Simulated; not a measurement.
Molecular dynamics of CH8BN (part 1 of 3)

- system: CH8BN
- method: RKS BLYP/6-31G*

It belongs to a series of runs on one base structure; here: dynamics from the highest image of the converged band. Figures and captions count atoms from 1; the log counts them from 0 in places.

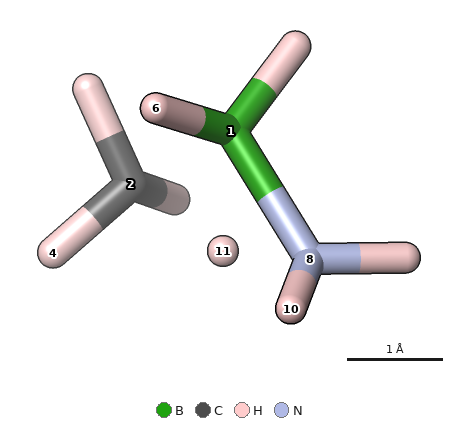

Fig. 1: The input geometry (stick view, seen at a tilt; atoms are numbered from 1 in the order of the input).

Results in brief

| quantity | value |
| --- | --- |
| outcome | finished |
| mean temperature over the second half | 2096 K |
| trajectory | 200 steps, 100 fs |
| ensemble | nve |
| temperature in the input | 300.0 K |
| time step | 0.5 fs |
| potential energy (last step) | −3332.2522 eV |
| mean-field energy (last step) | −3332.2522 eV |
| largest force (length of the vector) (last step) | 1.736 eV/Å |
| hardware | 1 thread of AMD EPYC (Zen 5), 32 GiB of memory available, shared host |
| wall time | 1.8 min |
| peak memory | 0.12 GiB |

So short a trajectory is not equilibrated.

Input
```yaml
crystal:
  periodic: [false, false, false]
  atoms:
    - { symbol: B, position_ang: [-0.048719, -0.477655, 0.24723] }
    - { symbol: C, position_ang: [-0.077143, 0.184813, 2.002928] }
    - { symbol: H, position_ang: [-1.00527, 0.151902, 2.601095] }
    - { symbol: H, position_ang: [0.79651, 0.047788, 2.664629] }
    - { symbol: H, position_ang: [-0.004678, 1.202783, 1.588564] }
    - { symbol: H, position_ang: [1.02861, -0.146287, -0.178558] }
    - { symbol: H, position_ang: [-1.04328, -0.024092, -0.259586] }
    - { symbol: "N", position_ang: [-0.155016, -2.041079, 0.553082] }
    - { symbol: H, position_ang: [-1.019409, -2.516818, 0.290026] }
    - { symbol: H, position_ang: [0.667462, -2.616426, 0.365234] }
    - { symbol: H, position_ang: [-0.142265, -1.13033, 1.547557] }
basis:
  gaussian: { orbitals: "6-31G*" }
hamiltonian:
  xc: blyp
md:
  timestep: 0.5
  n_steps: 200
  ensemble: nve
  temperature: 300.0
  initial_velocities: maxwell_boltzmann
  seed: 2979
```

Command:
```bash
dft run input.yaml --threads 1 --pin off --max-ram 2048MiB --backend cpu --events-out ev --progress --plain --runs-dir out
```

What the program printed
```
Engine: dft, x86_64-unknown-linux-gnu
Functional definition: BLYP
  parameter beta = 0.0042
  parameter a = 0.04918
  parameter b = 0.132
  parameter c = 0.2533
  parameter d = 0.349
  exchange = b88_x(beta = beta)
  correlation = lyp_c(a = a, b = b, c = c, d = d)
856 factors; their error is unknown
mean field evaluation 1: about -3320.4083 eV, gradient 6.6e1 eV
mean field evaluation 2: about -3306.2025 eV, gradient 9.9e1 eV
mean field evaluation 4: about -3330.0047 eV, gradient 7.0e0 eV
mean field evaluation 8: about -3330.1206 eV, gradient 7.0e-2 eV
mean field evaluation 16: about -3330.0710 eV, gradient 7.0e-6 eV
mean field -3330.07100526 eV, -122.3778522402 hartree, gradient 7.0e-6 eV, S^2 0.000000; 0 other end points of the search recorded, 0 dependent functions left out
the calculation of the forces begins
reference -3330.07126973 eV, -122.3778619592 hartree; 13, 13 occupied and 48, 48 virtual orbitals, 856 factors
md step     0: t =     0.00 fs  T =   300.0 K  F+E_penalty+E_count = -3330.07100526 eV  E_kin = 0.349002 eV  conserved = -3329.72200327 eV  (25 SCF iters)
these checks for a lower state are left out or cut short: starts, cluster_reference, orbital_swaps, neighbouring_geometries, increment
856 factors; their error is unknown
mean field -3330.06150157 eV, -122.3775029859 hartree, gradient 2.7e-5 eV, S^2 0.000000; 0 other end points of the search recorded, 0 dependent functions left out
the calculation of the forces begins
reference -3330.06176661 eV, -122.3775127260 hartree; 13, 13 occupied and 48, 48 virtual orbitals, 856 factors
md step     1: t =     0.50 fs  T =   292.0 K  F+E_penalty+E_count = -3330.06150157 eV  E_kin = 0.339669 eV  conserved = -3329.72183267 eV  (28 SCF iters)
[... from here on the SCF iterations and repeated set-up lines of each step are left out, up to the last step ...]
md step     2: t =     1.00 fs  T =   270.2 K  F+E_penalty+E_count = -3330.03569190 eV  E_kin = 0.314322 eV  conserved = -3329.72136943 eV  (28 SCF iters)
md step     3: t =     1.50 fs  T =   240.7 K  F+E_penalty+E_count = -3330.00084133 eV  E_kin = 0.280073 eV  conserved = -3329.72076789 eV  (28 SCF iters)
md step     4: t =     2.00 fs  T =   211.5 K  F+E_penalty+E_count = -3329.96633633 eV  E_kin = 0.246084 eV  conserved = -3329.72025185 eV  (28 SCF iters)
md step     5: t =     2.50 fs  T =   189.3 K  F+E_penalty+E_count = -3329.94022352 eV  E_kin = 0.220213 eV  conserved = -3329.72001022 eV  (28 SCF iters)
md step     6: t =     3.00 fs  T =   177.3 K  F+E_penalty+E_count = -3329.92632230 eV  E_kin = 0.206230 eV  conserved = -3329.72009228 eV  (29 SCF iters)
md step     7: t =     3.50 fs  T =   174.5 K  F+E_penalty+E_count = -3329.92344083 eV  E_kin = 0.203046 eV  conserved = -3329.72039529 eV  (29 SCF iters)
md step     8: t =     4.00 fs  T =   177.2 K  F+E_penalty+E_count = -3329.92688663 eV  E_kin = 0.206135 eV  conserved = -3329.72075169 eV  (29 SCF iters)
md step     9: t =     4.50 fs  T =   180.5 K  F+E_penalty+E_count = -3329.93102070 eV  E_kin = 0.209992 eV  conserved = -3329.72102882 eV  (31 SCF iters)
md step    10: t =     5.00 fs  T =   180.7 K  F+E_penalty+E_count = -3329.93136969 eV  E_kin = 0.210202 eV  conserved = -3329.72116735 eV  (30 SCF iters)
md step    11: t =     5.50 fs  T =   175.8 K  F+E_penalty+E_count = -3329.92566030 eV  E_kin = 0.204500 eV  conserved = -3329.72116064 eV  (30 SCF iters)
md step    12: t =     6.00 fs  T =   165.9 K  F+E_penalty+E_count = -3329.91400812 eV  E_kin = 0.192986 eV  conserved = -3329.72102163 eV  (30 SCF iters)
md step    13: t =     6.50 fs  T =   153.0 K  F+E_penalty+E_count = -3329.89872380 eV  E_kin = 0.177953 eV  conserved = -3329.72077079 eV  (30 SCF iters)
md step    14: t =     7.00 fs  T =   140.5 K  F+E_penalty+E_count = -3329.88392474 eV  E_kin = 0.163474 eV  conserved = -3329.72045037 eV  (29 SCF iters)
md step    15: t =     7.50 fs  T =   132.9 K  F+E_penalty+E_count = -3329.87478482 eV  E_kin = 0.154642 eV  conserved = -3329.72014245 eV  (29 SCF iters)
md step    16: t =     8.00 fs  T =   134.3 K  F+E_penalty+E_count = -3329.87619664 eV  E_kin = 0.156234 eV  conserved = -3329.71996313 eV  (30 SCF iters)
md step    17: t =     8.50 fs  T =   147.0 K  F+E_penalty+E_count = -3329.89099073 eV  E_kin = 0.170977 eV  conserved = -3329.72001325 eV  (27 SCF iters)
md step    18: t =     9.00 fs  T =   170.3 K  F+E_penalty+E_count = -3329.91846276 eV  E_kin = 0.198154 eV  conserved = -3329.72030840 eV  (29 SCF iters)
md step    19: t =     9.50 fs  T =   200.7 K  F+E_penalty+E_count = -3329.95421757 eV  E_kin = 0.233471 eV  conserved = -3329.72074633 eV  (28 SCF iters)
md step    20: t =    10.00 fs  T =   232.6 K  F+E_penalty+E_count = -3329.99176600 eV  E_kin = 0.270612 eV  conserved = -3329.72115390 eV  (29 SCF iters)
md step    21: t =    10.50 fs  T =   261.1 K  F+E_penalty+E_count = -3330.02514956 eV  E_kin = 0.303758 eV  conserved = -3329.72139149 eV  (28 SCF iters)
md step    22: t =    11.00 fs  T =   283.3 K  F+E_penalty+E_count = -3330.05105416 eV  E_kin = 0.329619 eV  conserved = -3329.72143538 eV  (29 SCF iters)
md step    23: t =    11.50 fs  T =   299.0 K  F+E_penalty+E_count = -3330.06921223 eV  E_kin = 0.347846 eV  conserved = -3329.72136670 eV  (29 SCF iters)
md step    24: t =    12.00 fs  T =   309.4 K  F+E_penalty+E_count = -3330.08125421 eV  E_kin = 0.359983 eV  conserved = -3329.72127130 eV  (29 SCF iters)
md step    25: t =    12.50 fs  T =   316.6 K  F+E_penalty+E_count = -3330.08943460 eV  E_kin = 0.368287 eV  conserved = -3329.72114748 eV  (29 SCF iters)
md step    26: t =    13.00 fs  T =   322.9 K  F+E_penalty+E_count = -3330.09652862 eV  E_kin = 0.375601 eV  conserved = -3329.72092772 eV  (29 SCF iters)
md step    27: t =    13.50 fs  T =   331.8 K  F+E_penalty+E_count = -3330.10661868 eV  E_kin = 0.386022 eV  conserved = -3329.72059678 eV  (28 SCF iters)
md step    28: t =    14.00 fs  T =   348.0 K  F+E_penalty+E_count = -3330.12514777 eV  E_kin = 0.404876 eV  conserved = -3329.72027227 eV  (28 SCF iters)
md step    29: t =    14.50 fs  T =   375.7 K  F+E_penalty+E_count = -3330.15715338 eV  E_kin = 0.437013 eV  conserved = -3329.72014058 eV  (28 SCF iters)
md step    30: t =    15.00 fs  T =   416.3 K  F+E_penalty+E_count = -3330.20458934 eV  E_kin = 0.484285 eV  conserved = -3329.72030459 eV  (29 SCF iters)
md step    31: t =    15.50 fs  T =   467.8 K  F+E_penalty+E_count = -3330.26486628 eV  E_kin = 0.544166 eV  conserved = -3329.72069998 eV  (29 SCF iters)
md step    32: t =    16.00 fs  T =   524.9 K  F+E_penalty+E_count = -3330.33179912 eV  E_kin = 0.610644 eV  conserved = -3329.72115542 eV  (28 SCF iters)
md step    33: t =    16.50 fs  T =   581.6 K  F+E_penalty+E_count = -3330.39816326 eV  E_kin = 0.676652 eV  conserved = -3329.72151161 eV  (29 SCF iters)
md step    34: t =    17.00 fs  T =   633.1 K  F+E_penalty+E_count = -3330.45816853 eV  E_kin = 0.736482 eV  conserved = -3329.72168648 eV  (29 SCF iters)
md step    35: t =    17.50 fs  T =   676.6 K  F+E_penalty+E_count = -3330.50883524 eV  E_kin = 0.787166 eV  conserved = -3329.72166875 eV  (29 SCF iters)
md step    36: t =    18.00 fs  T =   712.4 K  F+E_penalty+E_count = -3330.55028038 eV  E_kin = 0.828794 eV  conserved = -3329.72148667 eV  (27 SCF iters)
md step    37: t =    18.50 fs  T =   742.8 K  F+E_penalty+E_count = -3330.58530738 eV  E_kin = 0.864111 eV  conserved = -3329.72119597 eV  (29 SCF iters)
md step    38: t =    19.00 fs  T =   771.6 K  F+E_penalty+E_count = -3330.61852048 eV  E_kin = 0.897647 eV  conserved = -3329.72087349 eV  (29 SCF iters)
md step    39: t =    19.50 fs  T =   803.3 K  F+E_penalty+E_count = -3330.65509281 eV  E_kin = 0.934492 eV  conserved = -3329.72060112 eV  (29 SCF iters)
md step    40: t =    20.00 fs  T =   841.6 K  F+E_penalty+E_count = -3330.69946168 eV  E_kin = 0.979021 eV  conserved = -3329.72044083 eV  (29 SCF iters)
md step    41: t =    20.50 fs  T =   888.7 K  F+E_penalty+E_count = -3330.75430138 eV  E_kin = 1.033868 eV  conserved = -3329.72043315 eV  (28 SCF iters)
md step    42: t =    21.00 fs  T =   944.9 K  F+E_penalty+E_count = -3330.81983074 eV  E_kin = 1.099219 eV  conserved = -3329.72061193 eV  (29 SCF iters)
md step    43: t =    21.50 fs  T =  1007.7 K  F+E_penalty+E_count = -3330.89328804 eV  E_kin = 1.172288 eV  conserved = -3329.72099979 eV  (29 SCF iters)
md step    44: t =    22.00 fs  T =  1072.0 K  F+E_penalty+E_count = -3330.96870782 eV  E_kin = 1.247148 eV  conserved = -3329.72156012 eV  (29 SCF iters)
md step    45: t =    22.50 fs  T =  1130.8 K  F+E_penalty+E_count = -3331.03764693 eV  E_kin = 1.315487 eV  conserved = -3329.72216024 eV  (29 SCF iters)
md step    46: t =    23.00 fs  T =  1176.6 K  F+E_penalty+E_count = -3331.09135051 eV  E_kin = 1.368763 eV  conserved = -3329.72258727 eV  (29 SCF iters)
md step    47: t =    23.50 fs  T =  1204.7 K  F+E_penalty+E_count = -3331.12407489 eV  E_kin = 1.401463 eV  conserved = -3329.72261232 eV  (30 SCF iters)
md step    48: t =    24.00 fs  T =  1215.8 K  F+E_penalty+E_count = -3331.13651513 eV  E_kin = 1.414417 eV  conserved = -3329.72209788 eV  (30 SCF iters)
md step    49: t =    24.50 fs  T =  1217.6 K  F+E_penalty+E_count = -3331.13763191 eV  E_kin = 1.416488 eV  conserved = -3329.72114387 eV  (29 SCF iters)
md step    50: t =    25.00 fs  T =  1222.8 K  F+E_penalty+E_count = -3331.14275994 eV  E_kin = 1.422590 eV  conserved = -3329.72017025 eV  (29 SCF iters)
md step    51: t =    25.50 fs  T =  1244.1 K  F+E_penalty+E_count = -3331.16707510 eV  E_kin = 1.447336 eV  conserved = -3329.71973896 eV  (29 SCF iters)
md step    52: t =    26.00 fs  T =  1286.9 K  F+E_penalty+E_count = -3331.21726193 eV  E_kin = 1.497126 eV  conserved = -3329.72013566 eV  (29 SCF iters)
md step    53: t =    26.50 fs  T =  1346.4 K  F+E_penalty+E_count = -3331.28737925 eV  E_kin = 1.566266 eV  conserved = -3329.72111322 eV  (29 SCF iters)
md step    54: t =    27.00 fs  T =  1410.0 K  F+E_penalty+E_count = -3331.36246584 eV  E_kin = 1.640355 eV  conserved = -3329.72211044 eV  (29 SCF iters)
md step    55: t =    27.50 fs  T =  1464.9 K  F+E_penalty+E_count = -3331.42686231 eV  E_kin = 1.704184 eV  conserved = -3329.72267857 eV  (25 SCF iters)
md step    56: t =    28.00 fs  T =  1503.0 K  F+E_penalty+E_count = -3331.47118024 eV  E_kin = 1.748499 eV  conserved = -3329.72268077 eV  (29 SCF iters)
md step    57: t =    28.50 fs  T =  1523.7 K  F+E_penalty+E_count = -3331.49478758 eV  E_kin = 1.772579 eV  conserved = -3329.72220879 eV  (29 SCF iters)
md step    58: t =    29.00 fs  T =  1532.9 K  F+E_penalty+E_count = -3331.50468039 eV  E_kin = 1.783237 eV  conserved = -3329.72144318 eV  (30 SCF iters)
md step    59: t =    29.50 fs  T =  1540.5 K  F+E_penalty+E_count = -3331.51269912 eV  E_kin = 1.792101 eV  conserved = -3329.72059809 eV  (29 SCF iters)
md step    60: t =    30.00 fs  T =  1557.7 K  F+E_penalty+E_count = -3331.53202507 eV  E_kin = 1.812102 eV  conserved = -3329.71992347 eV  (29 SCF iters)
md step    61: t =    30.50 fs  T =  1593.2 K  F+E_penalty+E_count = -3331.57313878 eV  E_kin = 1.853473 eV  conserved = -3329.71966566 eV  (29 SCF iters)
md step    62: t =    31.00 fs  T =  1650.4 K  F+E_penalty+E_count = -3331.63998123 eV  E_kin = 1.920027 eV  conserved = -3329.71995418 eV  (30 SCF iters)
md step    63: t =    31.50 fs  T =  1725.5 K  F+E_penalty+E_count = -3331.72800189 eV  E_kin = 2.007296 eV  conserved = -3329.72070596 eV  (30 SCF iters)
md step    64: t =    32.00 fs  T =  1808.4 K  F+E_penalty+E_count = -3331.82544437 eV  E_kin = 2.103787 eV  conserved = -3329.72165748 eV  (29 SCF iters)
md step    65: t =    32.50 fs  T =  1886.7 K  F+E_penalty+E_count = -3331.91737063 eV  E_kin = 2.194860 eV  conserved = -3329.72251108 eV  (29 SCF iters)
md step    66: t =    33.00 fs  T =  1948.9 K  F+E_penalty+E_count = -3331.99030869 eV  E_kin = 2.267249 eV  conserved = -3329.72305953 eV  (29 SCF iters)
md step    67: t =    33.50 fs  T =  1987.8 K  F+E_penalty+E_count = -3332.03564815 eV  E_kin = 2.312447 eV  conserved = -3329.72320148 eV  (30 SCF iters)
md step    68: t =    34.00 fs  T =  2001.6 K  F+E_penalty+E_count = -3332.05140822 eV  E_kin = 2.328515 eV  conserved = -3329.72289280 eV  (30 SCF iters)
md step    69: t =    34.50 fs  T =  1994.9 K  F+E_penalty+E_count = -3332.04291870 eV  E_kin = 2.320773 eV  conserved = -3329.72214616 eV  (30 SCF iters)
md step    70: t =    35.00 fs  T =  1978.1 K  F+E_penalty+E_count = -3332.02236897 eV  E_kin = 2.301254 eV  conserved = -3329.72111447 eV  (29 SCF iters)
md step    71: t =    35.50 fs  T =  1965.0 K  F+E_penalty+E_count = -3332.00610212 eV  E_kin = 2.285943 eV  conserved = -3329.72015906 eV  (29 SCF iters)
md step    72: t =    36.00 fs  T =  1967.7 K  F+E_penalty+E_count = -3332.00889486 eV  E_kin = 2.289158 eV  conserved = -3329.71973683 eV  (26 SCF iters)
md step    73: t =    36.50 fs  T =  1991.7 K  F+E_penalty+E_count = -3332.03710161 eV  E_kin = 2.317010 eV  conserved = -3329.72009137 eV  (30 SCF iters)
md step    74: t =    37.00 fs  T =  2032.1 K  F+E_penalty+E_count = -3332.08510678 eV  E_kin = 2.364070 eV  conserved = -3329.72103686 eV  (29 SCF iters)
md step    75: t =    37.50 fs  T =  2076.8 K  F+E_penalty+E_count = -3332.13808476 eV  E_kin = 2.415993 eV  conserved = -3329.72209162 eV  (29 SCF iters)
md step    76: t =    38.00 fs  T =  2111.5 K  F+E_penalty+E_count = -3332.17919514 eV  E_kin = 2.456384 eV  conserved = -3329.72281105 eV  (29 SCF iters)
md step    77: t =    38.50 fs  T =  2126.2 K  F+E_penalty+E_count = -3332.19646003 eV  E_kin = 2.473471 eV  conserved = -3329.72298949 eV  (29 SCF iters)
md step    78: t =    39.00 fs  T =  2117.7 K  F+E_penalty+E_count = -3332.18622650 eV  E_kin = 2.463584 eV  conserved = -3329.72264231 eV  (29 SCF iters)
md step    79: t =    39.50 fs  T =  2089.9 K  F+E_penalty+E_count = -3332.15319842 eV  E_kin = 2.431285 eV  conserved = -3329.72191333 eV  (28 SCF iters)
md step    80: t =    40.00 fs  T =  2052.1 K  F+E_penalty+E_count = -3332.10828469 eV  E_kin = 2.387265 eV  conserved = -3329.72101997 eV  (29 SCF iters)
md step    81: t =    40.50 fs  T =  2015.7 K  F+E_penalty+E_count = -3332.06516326 eV  E_kin = 2.344941 eV  conserved = -3329.72022183 eV  (30 SCF iters)
md step    82: t =    41.00 fs  T =  1991.2 K  F+E_penalty+E_count = -3332.03619123 eV  E_kin = 2.316436 eV  conserved = -3329.71975491 eV  (30 SCF iters)
md step    83: t =    41.50 fs  T =  1984.8 K  F+E_penalty+E_count = -3332.02872669 eV  E_kin = 2.308990 eV  conserved = -3329.71973716 eV  (30 SCF iters)
md step    84: t =    42.00 fs  T =  1997.0 K  F+E_penalty+E_count = -3332.04326252 eV  E_kin = 2.323145 eV  conserved = -3329.72011729 eV  (30 SCF iters)
md step    85: t =    42.50 fs  T =  2023.0 K  F+E_penalty+E_count = -3332.07412414 eV  E_kin = 2.353408 eV  conserved = -3329.72071623 eV  (30 SCF iters)
md step    86: t =    43.00 fs  T =  2055.1 K  F+E_penalty+E_count = -3332.11213610 eV  E_kin = 2.390806 eV  conserved = -3329.72132975 eV  (29 SCF iters)
md step    87: t =    43.50 fs  T =  2085.3 K  F+E_penalty+E_count = -3332.14776859 eV  E_kin = 2.425958 eV  conserved = -3329.72181034 eV  (30 SCF iters)
md step    88: t =    44.00 fs  T =  2107.2 K  F+E_penalty+E_count = -3332.17352730 eV  E_kin = 2.451447 eV  conserved = -3329.72208067 eV  (30 SCF iters)
md step    89: t =    44.50 fs  T =  2117.4 K  F+E_penalty+E_count = -3332.18530405 eV  E_kin = 2.463204 eV  conserved = -3329.72209960 eV  (28 SCF iters)
md step    90: t =    45.00 fs  T =  2115.7 K  F+E_penalty+E_count = -3332.18309790 eV  E_kin = 2.461260 eV  conserved = -3329.72183788 eV  (27 SCF iters)
md step    91: t =    45.50 fs  T =  2106.1 K  F+E_penalty+E_count = -3332.17139797 eV  E_kin = 2.450091 eV  conserved = -3329.72130742 eV  (28 SCF iters)
md step    92: t =    46.00 fs  T =  2095.8 K  F+E_penalty+E_count = -3332.15877275 eV  E_kin = 2.438133 eV  conserved = -3329.72063945 eV  (29 SCF iters)
md step    93: t =    46.50 fs  T =  2093.6 K  F+E_penalty+E_count = -3332.15563393 eV  E_kin = 2.435518 eV  conserved = -3329.72011586 eV  (29 SCF iters)
md step    94: t =    47.00 fs  T =  2105.9 K  F+E_penalty+E_count = -3332.16989574 eV  E_kin = 2.449847 eV  conserved = -3329.72004906 eV  (28 SCF iters)
md step    95: t =    47.50 fs  T =  2133.4 K  F+E_penalty+E_count = -3332.20239829 eV  E_kin = 2.481851 eV  conserved = -3329.72054720 eV  (29 SCF iters)
md step    96: t =    48.00 fs  T =  2169.6 K  F+E_penalty+E_count = -3332.24542984 eV  E_kin = 2.524040 eV  conserved = -3329.72138980 eV  (29 SCF iters)
md step    97: t =    48.50 fs  T =  2203.9 K  F+E_penalty+E_count = -3332.28603664 eV  E_kin = 2.563868 eV  conserved = -3329.72216909 eV  (29 SCF iters)
md step    98: t =    49.00 fs  T =  2225.9 K  F+E_penalty+E_count = -3332.31209317 eV  E_kin = 2.589528 eV  conserved = -3329.72256554 eV  (29 SCF iters)
md step    99: t =    49.50 fs  T =  2230.4 K  F+E_penalty+E_count = -3332.31717081 eV  E_kin = 2.594660 eV  conserved = -3329.72251110 eV  (29 SCF iters)
md step   100: t =    50.00 fs  T =  2217.4 K  F+E_penalty+E_count = -3332.30174815 eV  E_kin = 2.579598 eV  conserved = -3329.72214982 eV  (29 SCF iters)
md step   101: t =    50.50 fs  T =  2191.5 K  F+E_penalty+E_count = -3332.27119960 eV  E_kin = 2.549510 eV  conserved = -3329.72168971 eV  (30 SCF iters)
md step   102: t =    51.00 fs  T =  2158.8 K  F+E_penalty+E_count = -3332.23267492 eV  E_kin = 2.511394 eV  conserved = -3329.72128115 eV  (30 SCF iters)
md step   103: t =    51.50 fs  T =  2124.7 K  F+E_penalty+E_count = -3332.19269664 eV  E_kin = 2.471706 eV  conserved = -3329.72099075 eV  (29 SCF iters)
md step   104: t =    52.00 fs  T =  2093.2 K  F+E_penalty+E_count = -3332.15597853 eV  E_kin = 2.435142 eV  conserved = -3329.72083640 eV  (30 SCF iters)
```
